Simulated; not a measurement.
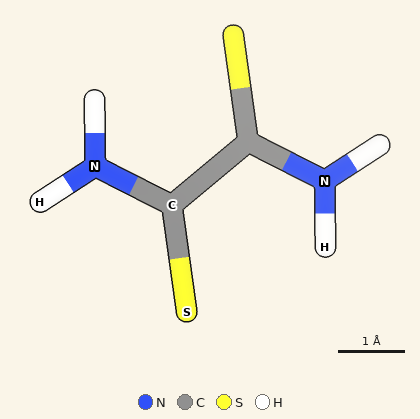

**Figure 1.** The starting structure (stick view, seen on its broad side).

**Run report: C2H4N2S2, geometry relaxation**

- system: C2H4N2S2 (dithiooxamide), SMILES NC(=S)C(N)=S
- method: HF/3-21G, RHF

The geometry comes from this level: PBE0-D4/def2-TZVP. Figures and captions count atoms from 1; the log counts them from 0 in places.

The input
```yaml
crystal:
  periodic: [false, false, false]
  atoms:
    - {symbol: N, position_ang: [-0.347910, -1.722200, -0.181910]}
    - {symbol: C, position_ang: [0.400040, -0.634870, -0.136620]}
    - {symbol: S, position_ang: [2.036290, -0.606420, -0.348500]}
    - {symbol: C, position_ang: [-0.400050, 0.634870, 0.136590]}
    - {symbol: N, position_ang: [0.347930, 1.722180, 0.182050]}
    - {symbol: S, position_ang: [-2.036330, 0.606450, 0.348210]}
    - {symbol: H, position_ang: [0.075460, -2.616530, -0.356020]}
    - {symbol: H, position_ang: [-1.347380, -1.611350, -0.035640]}
    - {symbol: H, position_ang: [-0.075460, 2.616520, 0.356070]}
    - {symbol: H, position_ang: [1.347390, 1.611330, 0.035790]}
basis:
  gaussian:
    orbitals: 3-21G.json
hamiltonian:
  xc: hf
relax:
  f_tol: 0.002
output: {orbitals: {seedname: orbitals}}
```

Run as:
```bash
dft run molecule.yaml --threads 1 --pin off --max-ram 3480MiB --events-out events.jsonl --progress --plain --runs-dir runs
```

Output
```
The last accepted step is kept in runs//last_step.txt (removed where the run ends without a failure and the disk answers)
Functional definition: HF
  name "HF"
  exchange = exact_x
  correlation = 0
962 factors; integrals over basis functions are off by at most 3.1e-4 eV
mean field evaluation 1: about -26583.4578 eV, gradient 3.3e1 eV
mean field evaluation 2: about -26583.7680 eV, gradient 3.4e1 eV
mean field evaluation 4: about -26587.0736 eV, gradient 3.8e0 eV
mean field evaluation 8: about -26587.1373 eV, gradient 1.4e-1 eV
mean field -26587.13738975 eV, -977.0592776644 hartree, gradient 2.4e-5 eV, S^2 0.000000; 0 other end points of the search recorded, 0 dependent functions left out
the calculation of the forces begins
reference -26587.13738975 eV, -977.0592776644 hartree; 31, 31 occupied and 39, 39 virtual orbitals, 962 factors
relax step   1: F+E_penalty+E_count = -26587.13738975 eV  Δ(F+E_penalty+E_count) = +0.000e0 eV  max|allowed force component| = 2.250e0 eV/Å  Δτ_max = 0.0000 Å  (38 SCF iters, accepted)
these checks for a lower state are left out or cut short: starts, cluster_reference, orbital_swaps, neighbouring_geometries, increment
962 factors; integrals over basis functions are off by at most 3.1e-4 eV
mean field evaluation 16: about -26587.2655 eV, gradient 3.3e-3 eV
mean field -26587.26548275 eV, -977.0639849953 hartree, gradient 1.9e-5 eV, S^2 0.000000; 0 other end points of the search recorded, 0 dependent functions left out
the calculation of the forces begins
reference -26587.26548275 eV, -977.0639849953 hartree; 31, 31 occupied and 39, 39 virtual orbitals, 962 factors
relax step   2: F+E_penalty+E_count = -26587.26548275 eV  Δ(F+E_penalty+E_count) = -1.281e-1 eV  max|allowed force component| = 1.238e0 eV/Å  Δτ_max = 0.0418 Å  (39 SCF iters, accepted)
these checks for a lower state are left out or cut short: starts, cluster_reference, orbital_swaps, neighbouring_geometries, increment
962 factors; integrals over basis functions are off by at most 3.1e-4 eV
mean field -26587.31302579 eV, -977.0657321699 hartree, gradient 1.8e-5 eV, S^2 0.000000; 0 other end points of the search recorded, 0 dependent functions left out
the calculation of the forces begins
reference -26587.31302579 eV, -977.0657321699 hartree; 31, 31 occupied and 39, 39 virtual orbitals, 962 factors
relax step   3: F+E_penalty+E_count = -26587.31302579 eV  Δ(F+E_penalty+E_count) = -4.754e-2 eV  max|allowed force component| = 2.656e-1 eV/Å  Δτ_max = 0.0265 Å  (39 SCF iters, accepted)
these checks for a lower state are left out or cut short: starts, cluster_reference, orbital_swaps, neighbouring_geometries, increment
962 factors; integrals over basis functions are off by at most 3.1e-4 eV
mean field evaluation 32: about -26586.9362 eV, gradient 4.0e-3 eV
mean field -26587.31430104 eV, -977.0657790342 hartree, gradient 1.9e-5 eV, S^2 0.000000; 0 other end points of the search recorded, 0 dependent functions left out
the calculation of the forces begins
reference -26587.31430104 eV, -977.0657790342 hartree; 31, 31 occupied and 39, 39 virtual orbitals, 962 factors
relax step   4: F+E_penalty+E_count = -26587.31430104 eV  Δ(F+E_penalty+E_count) = -1.275e-3 eV  max|allowed force component| = 9.606e-2 eV/Å  Δτ_max = 0.0067 Å  (41 SCF iters, accepted)
these checks for a lower state are left out or cut short: starts, cluster_reference, orbital_swaps, neighbouring_geometries, increment
962 factors; integrals over basis functions are off by at most 3.1e-4 eV
mean field -26587.31430759 eV, -977.0657792750 hartree, gradient 1.9e-5 eV, S^2 0.000000; 0 other end points of the search recorded, 0 dependent functions left out
the calculation of the forces begins
reference -26587.31430759 eV, -977.0657792750 hartree; 31, 31 occupied and 39, 39 virtual orbitals, 962 factors
relax step   5: F+E_penalty+E_count = -26587.31430759 eV  Δ(F+E_penalty+E_count) = -6.554e-6 eV  max|allowed force component| = 7.352e-2 eV/Å  Δτ_max = 0.0047 Å  (41 SCF iters, accepted)
these checks for a lower state are left out or cut short: starts, cluster_reference, orbital_swaps, neighbouring_geometries, increment
962 factors; integrals over basis functions are off by at most 3.1e-4 eV
mean field -26587.31455590 eV, -977.0657884001 hartree, gradient 1.9e-5 eV, S^2 0.000000; 0 other end points of the search recorded, 0 dependent functions left out
the calculation of the forces begins
reference -26587.31455590 eV, -977.0657884001 hartree; 31, 31 occupied and 39, 39 virtual orbitals, 962 factors
relax step   6: F+E_penalty+E_count = -26587.31455590 eV  Δ(F+E_penalty+E_count) = -2.483e-4 eV  max|allowed force component| = 1.107e-2 eV/Å  Δτ_max = 0.0028 Å  (41 SCF iters, accepted)
these checks for a lower state are left out or cut short: starts, cluster_reference, orbital_swaps, neighbouring_geometries, increment
962 factors; integrals over basis functions are off by at most 3.1e-4 eV
mean field evaluation 64: about -26587.3146 eV, gradient 1.3e-4 eV
mean field -26587.31456145 eV, -977.0657886041 hartree, gradient 1.9e-5 eV, S^2 0.000000; 0 other end points of the search recorded, 0 dependent functions left out
the calculation of the forces begins
reference -26587.31456145 eV, -977.0657886041 hartree; 31, 31 occupied and 39, 39 virtual orbitals, 962 factors
relax step   7: F+E_penalty+E_count = -26587.31456145 eV  Δ(F+E_penalty+E_count) = -5.550e-6 eV  max|allowed force component| = 6.826e-3 eV/Å  Δτ_max = 0.0007 Å  (41 SCF iters, accepted)
these checks for a lower state are left out or cut short: starts, cluster_reference, orbital_swaps, neighbouring_geometries, increment
962 factors; integrals over basis functions are off by at most 3.1e-4 eV
mean field -26587.31456275 eV, -977.0657886518 hartree, gradient 1.9e-5 eV, S^2 0.000000; 0 other end points of the search recorded, 0 dependent functions left out
the calculation of the forces begins
reference -26587.31456275 eV, -977.0657886518 hartree; 31, 31 occupied and 39, 39 virtual orbitals, 962 factors
relax step   8: F+E_penalty+E_count = -26587.31456275 eV  Δ(F+E_penalty+E_count) = -1.300e-6 eV  max|allowed force component| = 2.035e-3 eV/Å  Δτ_max = 0.0003 Å  (40 SCF iters, accepted)
these checks for a lower state are left out or cut short: starts, cluster_reference, orbital_swaps, neighbouring_geometries, increment
962 factors; integrals over basis functions are off by at most 3.1e-4 eV
mean field -26587.31456297 eV, -977.0657886602 hartree, gradient 1.9e-5 eV, S^2 0.000000; 0 other end points of the search recorded, 0 dependent functions left out
the calculation of the forces begins
reference -26587.31456297 eV, -977.0657886602 hartree; 31, 31 occupied and 39, 39 virtual orbitals, 962 factors
relax step   9: F+E_penalty+E_count = -26587.31456297 eV  Δ(F+E_penalty+E_count) = -2.273e-7 eV  max|allowed force component| = 1.906e-4 eV/Å  Δτ_max = 0.0001 Å  (41 SCF iters, accepted)
962 factors; integrals over basis functions are off by at most 3.1e-4 eV
mean field evaluation 96: about -26585.7475 eV, gradient 2.5e1 eV
```

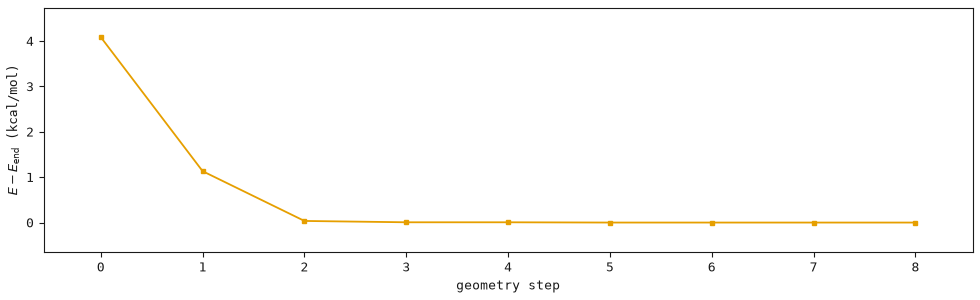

**Figure 2.** Progress of the relaxation, step by step (the first geometry is step 0 here and step 1 in the log).

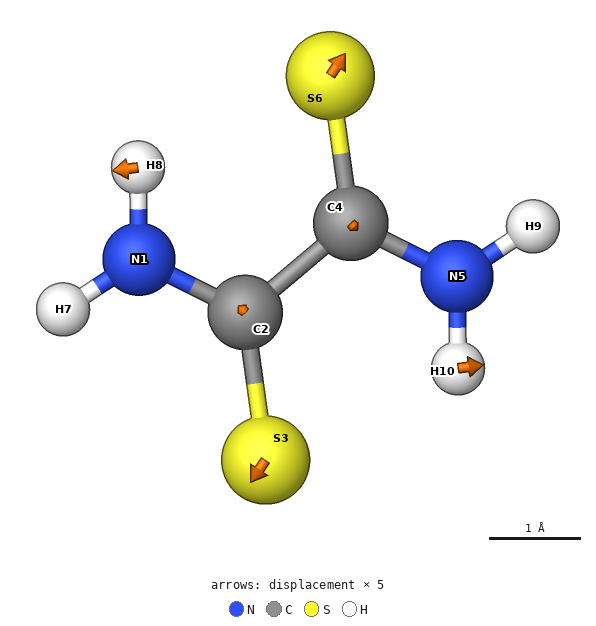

**Figure 3.** The starting structure with the displacements as orange arrows, magnified 5 times (ball-and-stick view, seen at a tilt). The two geometries are laid on each other by the best rigid fit. Over 8 geometry steps the energy falls by 4.09 kcal/mol. The largest force component goes from 2.3 to 0.00019 eV/Å. The largest moves after the best rigid fit, 0.062 Å, are those of S3 and S6. By element the largest moves are S 0.062 Å, H 0.059 Å, C 0.023 Å, N 0.006 Å. Among the contacts that change: C2–S3 1.650 → 1.715 Å, C4–N5 1.321 → 1.303 Å, N1–H8 1.016 → 1.005 Å, N1–H7 1.005 → 1.000 Å. Among the angles that change: C2–N1–H8 117.5° → 120.6°, H7–N1–H8 122.4° → 119.8°. (Atoms are counted from 1 in the order of the input.)

```
mean field -26587.31456297 eV, -977.0657886602 hartree, gradient 1.9e-5 eV, S^2 0.000000; 1 other end points of the search recorded, 0 dependent functions left out
the calculation of the forces begins
reference -26587.31456297 eV, -977.0657886602 hartree; 31, 31 occupied and 39, 39 virtual orbitals, 962 factors
Total energy: -26587.31456297 eV, -977.0657886602 hartree
Atom 0 at    -0.353633    -1.723986    -0.181484 Å, force    -0.000189     0.000047     0.000021 eV/Å
Atom 1 at     0.381303    -0.648836    -0.136009 Å, force    -0.000136    -0.000067    -0.000020 eV/Å
Atom 2 at     2.081744    -0.646608    -0.359593 Å, force     0.000008     0.000036     0.000026 eV/Å
Atom 3 at    -0.381302     0.648827     0.136054 Å, force     0.000128     0.000075    -0.000048 eV/Å
Atom 4 at     0.353625     1.723986     0.181457 Å, force     0.000191    -0.000044    -0.000016 eV/Å
Atom 5 at    -2.081734     0.646590     0.359701 Å, force    -0.000006    -0.000037    -0.000008 eV/Å
Atom 6 at     0.076209    -2.609954    -0.355279 Å, force     0.000032    -0.000021    -0.000001 eV/Å
Atom 7 at    -1.347932    -1.669886    -0.043427 Å, force     0.000187     0.000005     0.000006 eV/Å
Atom 8 at    -0.076220     2.609957     0.355229 Å, force    -0.000027     0.000016     0.000036 eV/Å
Atom 9 at     1.347920     1.669890     0.043371 Å, force    -0.000186    -0.000008     0.000004 eV/Å
Dipole moment:    -0.000008     0.000008    -0.000059 e Å
```

Trajectory as extended XYZ (Å, eV, eV/Å), 9 frames, from step=1 to step=9
```
10
Properties=species:S:1:pos:R:3:forces:R:3 step=1 energy=-26587.13739
N    -0.3479   -1.7222   -0.1819    0.0834   0.5135   0.0571
C     0.4000   -0.6349   -0.1366   -2.2496  -0.9199   0.1734
S     2.0363   -0.6064   -0.3485    2.0630  -0.1245  -0.2880
C    -0.4001    0.6349    0.1366    2.2500   0.9200  -0.1732
N     0.3479    1.7222    0.1820   -0.0843  -0.5135  -0.0574
S    -2.0363    0.6065    0.3482   -2.0632   0.1246   0.2878
H     0.0755   -2.6165   -0.3560   -0.2288   0.2358   0.0615
H    -1.3474   -1.6114   -0.0356    0.4850  -0.4698  -0.1260
H    -0.0755    2.6165    0.3561    0.2289  -0.2359  -0.0613
H     1.3474    1.6113    0.0358   -0.4846   0.4698   0.1261
10
Properties=species:S:1:pos:R:3:forces:R:3 step=2 energy=-26587.26548
N    -0.3485   -1.7327   -0.1833    0.0434   0.5825   0.0705
C     0.3922   -0.6478   -0.1375   -1.2374  -0.3311   0.1223
S     2.0562   -0.6424   -0.3559    1.0476   0.0377  -0.1336
C    -0.3922    0.6478    0.1374    1.2377   0.3311  -0.1219
N     0.3485    1.7327    0.1833   -0.0437  -0.5826  -0.0706
S    -2.0562    0.6424    0.3556   -1.0477  -0.0377   0.1334
H     0.0788   -2.6194   -0.3567   -0.0632   0.0020   0.0084
H    -1.3424   -1.6503   -0.0414    0.0997  -0.2304  -0.0435
H    -0.0788    2.6194    0.3569    0.0632  -0.0020  -0.0085
H     1.3425    1.6503    0.0416   -0.0996   0.2304   0.0435
10
Properties=species:S:1:pos:R:3:forces:R:3 step=3 energy=-26587.31303
N    -0.3534   -1.7236   -0.1814    0.1450   0.0837  -0.0040
C     0.3860   -0.6498   -0.1362   -0.2656   0.0412   0.0258
S     2.0825   -0.6430   -0.3594    0.0794  -0.0178  -0.0098
C    -0.3860    0.6498    0.1363    0.2655  -0.0411  -0.0266
N     0.3534    1.7235    0.1815   -0.1449  -0.0838   0.0042
S    -2.0825    0.6430    0.3592   -0.0794   0.0177   0.0102
H     0.0743   -2.6095   -0.3551   -0.0022  -0.0517  -0.0059
H    -1.3459   -1.6631   -0.0426   -0.0610  -0.0247   0.0042
H    -0.0743    2.6095    0.3551    0.0022   0.0517   0.0060
H     1.3460    1.6631    0.0428    0.0609   0.0247  -0.0041
10
Properties=species:S:1:pos:R:3:forces:R:3 step=4 energy=-26587.31430
N    -0.3535   -1.7247   -0.1817    0.0006  -0.0099  -0.0131
C     0.3819   -0.6504   -0.1379   -0.0250   0.0958   0.0581
S     2.0823   -0.6467   -0.3595    0.0033  -0.0023  -0.0097
C    -0.3820    0.6504    0.1377    0.0253  -0.0961  -0.0562
N     0.3535    1.7247    0.1817   -0.0008   0.0100   0.0120
S    -2.0823    0.6467    0.3595   -0.0034   0.0024   0.0088
H     0.0761   -2.6110   -0.3549   -0.0060  -0.0015  -0.0010
H    -1.3476   -1.6696   -0.0434   -0.0060  -0.0026   0.0018
H    -0.0761    2.6109    0.3551    0.0060   0.0016   0.0010
H     1.3476    1.6695    0.0434    0.0060   0.0026  -0.0017
10
Properties=species:S:1:pos:R:3:forces:R:3 step=5 energy=-26587.31431
N    -0.3536   -1.7243   -0.1813   -0.0162  -0.0222   0.0207
C     0.3814   -0.6499   -0.1333    0.0168   0.0492  -0.0735
S     2.0821   -0.6466   -0.3604   -0.0150  -0.0044   0.0181
C    -0.3814    0.6498    0.1335   -0.0171  -0.0489   0.0707
N     0.3536    1.7243    0.1814    0.0165   0.0220  -0.0186
S    -2.0822    0.6466    0.3600    0.0151   0.0043  -0.0169
H     0.0761   -2.6104   -0.3560   -0.0024   0.0088   0.0041
H    -1.3482   -1.6705   -0.0434    0.0114   0.0030  -0.0032
H    -0.0761    2.6104    0.3558    0.0024  -0.0088  -0.0043
H     1.3483    1.6704    0.0437   -0.0115  -0.0029   0.0029
10
Properties=species:S:1:pos:R:3:forces:R:3 step=6 energy=-26587.31456
N    -0.3539   -1.7240   -0.1812    0.0106  -0.0018  -0.0043
C     0.3812   -0.6489   -0.1359   -0.0062  -0.0006   0.0009
S     2.0815   -0.6470   -0.3597    0.0012   0.0003  -0.0002
C    -0.3811    0.6488    0.1361    0.0063   0.0006  -0.0005
N     0.3539    1.7240    0.1815   -0.0111   0.0022   0.0008
S    -2.0816    0.6470    0.3595   -0.0012  -0.0003   0.0003
H     0.0766   -2.6096   -0.3556   -0.0045  -0.0012   0.0019
H    -1.3482   -1.6705   -0.0433   -0.0006   0.0025   0.0011
H    -0.0767    2.6097    0.3552    0.0047   0.0010  -0.0002
H     1.3482    1.6705    0.0434    0.0007  -0.0026   0.0001
10
Properties=species:S:1:pos:R:3:forces:R:3 step=7 energy=-26587.31456
N    -0.3536   -1.7241   -0.1815   -0.0067   0.0015   0.0023
C     0.3812   -0.6489   -0.1359    0.0041   0.0016  -0.0019
S     2.0816   -0.6467   -0.3598    0.0021   0.0011   0.0005
C    -0.3812    0.6489    0.1361   -0.0043  -0.0014   0.0002
N     0.3536    1.7241    0.1815    0.0068  -0.0016  -0.0011
S    -2.0816    0.6468    0.3596   -0.0021  -0.0012   0.0002
H     0.0763   -2.6101   -0.3552    0.0009  -0.0001  -0.0006
H    -1.3479   -1.6700   -0.0434    0.0011  -0.0006  -0.0002
H    -0.0763    2.6101    0.3552   -0.0009   0.0001   0.0004
H     1.3479    1.6700    0.0435   -0.0011   0.0006   0.0001
10
Properties=species:S:1:pos:R:3:forces:R:3 step=8 energy=-26587.31456
N    -0.3536   -1.7239   -0.1815    0.0010   0.0000  -0.0004
C     0.3814   -0.6488   -0.1360   -0.0019  -0.0020   0.0001
S     2.0818   -0.6466   -0.3595   -0.0004   0.0002   0.0000
C    -0.3813    0.6488    0.1361    0.0019   0.0020  -0.0002
N     0.3536    1.7239    0.1815   -0.0010   0.0001   0.0001
S    -2.0818    0.6466    0.3596    0.0005  -0.0002   0.0001
H     0.0762   -2.6099   -0.3554    0.0002  -0.0003   0.0002
H    -1.3479   -1.6698   -0.0434    0.0000   0.0002  -0.0001
H    -0.0762    2.6099    0.3553   -0.0002   0.0002  -0.0001
H     1.3479    1.6698    0.0433    0.0000  -0.0002   0.0002
10
Properties=species:S:1:pos:R:3:forces:R:3 step=9 energy=-26587.31456
N    -0.3536   -1.7240   -0.1815   -0.0002   0.0000   0.0000
C     0.3813   -0.6488   -0.1360   -0.0001  -0.0001   0.0000
S     2.0817   -0.6466   -0.3596    0.0000   0.0000   0.0000
C    -0.3813    0.6488    0.1361    0.0001   0.0001   0.0000
N     0.3536    1.7240    0.1815    0.0002   0.0000   0.0000
S    -2.0817    0.6466    0.3597    0.0000   0.0000   0.0000
H     0.0762   -2.6100   -0.3553    0.0000   0.0000   0.0000
H    -1.3479   -1.6699   -0.0434    0.0002   0.0000   0.0000
H    -0.0762    2.6100    0.3552    0.0000   0.0000   0.0000
H     1.3479    1.6699    0.0434   -0.0002   0.0000   0.0000
```

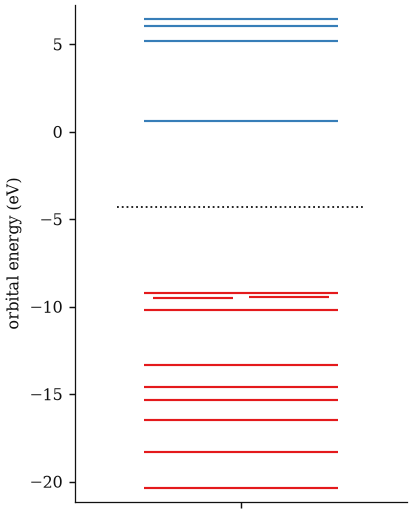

**Figure 4.** Orbital energies near the frontier; the dotted line parts filled from empty levels, and levels within 0.02 eV of each other stand side by side. Highest filled −9.22 eV, lowest empty 0.59 eV, 9.81 eV apart.

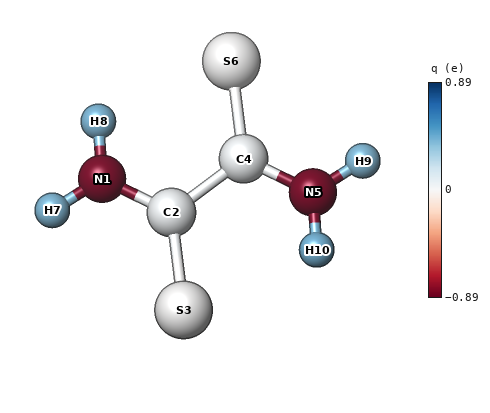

**Figure 5.** Mulliken charges, as the colour of each atom (ball-and-stick view, seen at a tilt; atoms are numbered from 1 in the order of the input; Mulliken charges depend strongly on the basis). By element: N −0.85, C +0.03, S −0.01 and H +0.41 to +0.42 e.

Results in brief

```tsv
quantity	value
outcome	converged
total energy	−977.065789 hartree
basis functions	70
largest force	0.000 eV/Å
SCF solution under orbital rotations	stable
HOMO	−9.22 eV
LUMO	0.59 eV
dipole moment	0.00 D
hardware	1 thread of Arm Neoverse V1, 24 GiB of memory available, shared host
wall time	16 s
peak memory	0.15 GiB
```
